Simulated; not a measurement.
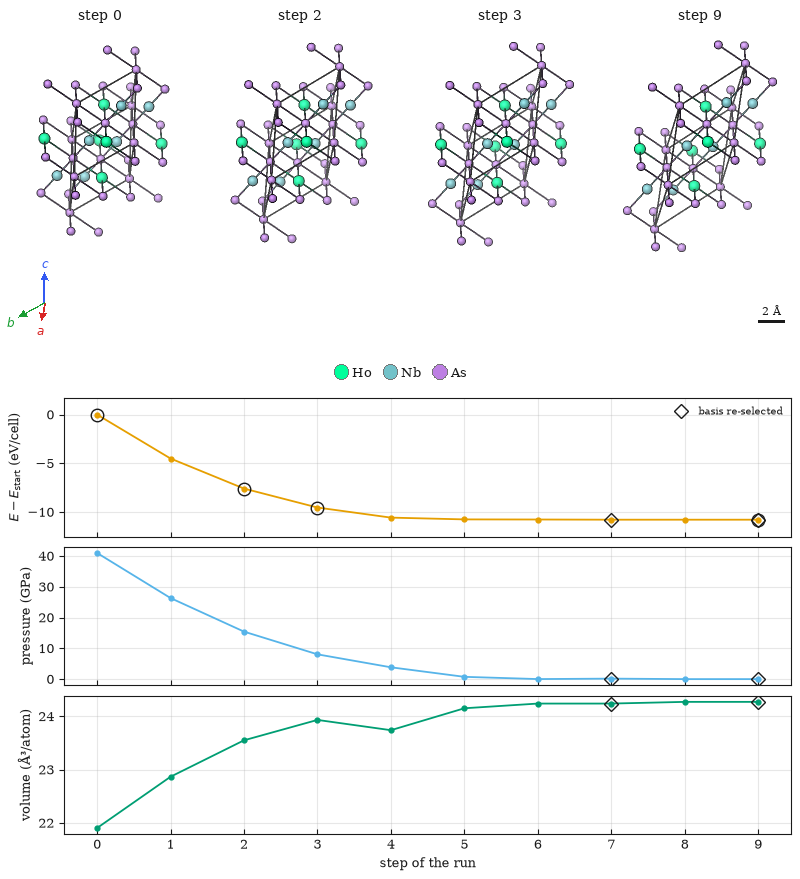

Frames of a relaxation of a crystal of HoNb₂As₃ (a generated structure, set up in I4/mmm) (coarse preliminary run), marked on the history of the run. A ball-and-stick model of the cell of the calculation, seen from a free direction.

Theory: DFT PBE, scalar-relativistic, plane waves, PAW; 4f electrons in the core of a trivalent norm-conserving potential. Settings: plane-wave cutoff 690 eV; k-point mesh 4 × 4 × 4; occupations gaussian; smearing width 0.1 eV; no spin polarisation; cell and atoms relaxed; force threshold 0.04 eV/Å; at most 70 steps.

**Describe the path.**

No atom moves by more than 0.005 Å relative to the cell. The volume changes by +10.8 %, with a = b = c 5.689 → 6.251 Å (+9.9 %), α 119.3° → 128.5°, β 119.3° → 128.5°, γ 91.1° → 75.9°. Some distances before and after: As–Nb 1.991 → 2.465 Å, Ho–Nb 3.495 → 3.669 Å, As–Ho 2.872 → 2.718 Å, As–As 2.872 → 2.718 Å. The space group stays I4/mmm (No. 139). After 7 accepted moves (9 points after the start) the energy has fallen by 10.787 eV per cell of the calculation. All forces vanish by symmetry, so only the cell relaxes. Pressure: 40.97 GPa at the start and 0.00 GPa at the end. The SCF was repeated twice at an unchanged geometry on a basis and grid sized afresh for the cell, which shifted the energy by 18.5 meV per cell of the calculation at most. Energy changes below include the shifts from bases selected anew. From step 0 to 2: volume +7.5 %, energy −7.594 eV per cell of the calculation. From step 2 to 3: volume +1.6 %, energy −1.945 eV per cell of the calculation. From step 3 to 9: volume +1.4 %, energy −1.249 eV per cell of the calculation.

| step | E − E(0), meV/atom | pressure, GPa | volume, Å³/atom | note |
| --- | --- | --- | --- | --- |
| 0 | 0.00 | 40.97 | 21.903 |  |
| 1 | -751.61 | 26.32 | 22.866 |  |
| 2 | -1265.66 | 15.42 | 23.550 |  |
| 3 | -1589.75 | 8.04 | 23.933 |  |
| 4 | -1762.38 | 3.83 | 23.740 |  |
| 5 | -1792.79 | 0.74 | 24.151 |  |
| 6 | -1794.74 | 0.01 | 24.240 |  |
| 7 | -1797.82 | 0.15 | 24.240 | same geometry, new basis |
| 8 | -1797.86 | 0.00 | 24.271 |  |
| 9 | -1797.86 | 0.00 | 24.271 | same geometry, new basis |

The PBE cell relaxation behind this (6 atoms in its input) took 2 min (wall time) on one thread of Intel Xeon at 2.7 GHz, with a peak memory of 0.62 GiB. Command: `dft run input.yaml --threads 1 --pin off --max-ram 2560MiB --backend cpu --events-out ev --progress --plain --runs-dir out`. The host was shared with other jobs. The program was a development build.
